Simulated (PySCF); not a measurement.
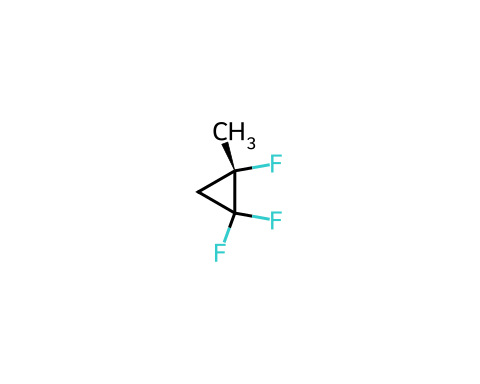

The drawing above gives the connectivity. The computed structure is the end point of a PBE0-D3(BJ)/def2-SVP optimisation. No frequency run is at hand to confirm it as a minimum.

Describe the 3D structure.

The molecule is C₄H₅F₃. SMILES: `C[C@]1(F)CC1(F)F`. Independent rings (smallest set): 1 of 3 members. Among its groups: C–F bond. The point group is C1. Coordination, clear cases only: 1 C tetrahedral.

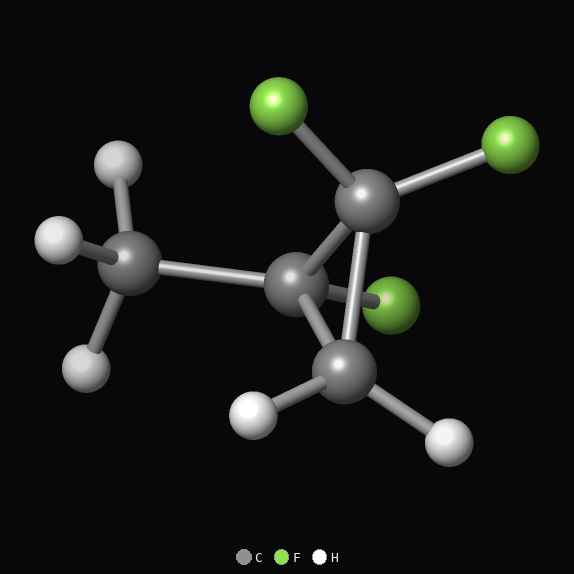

The PBE0-D3(BJ)/def2-SVP geometry optimisation behind this (12 atoms in its input) took 42 s of wall time on one thread (processor not recorded).
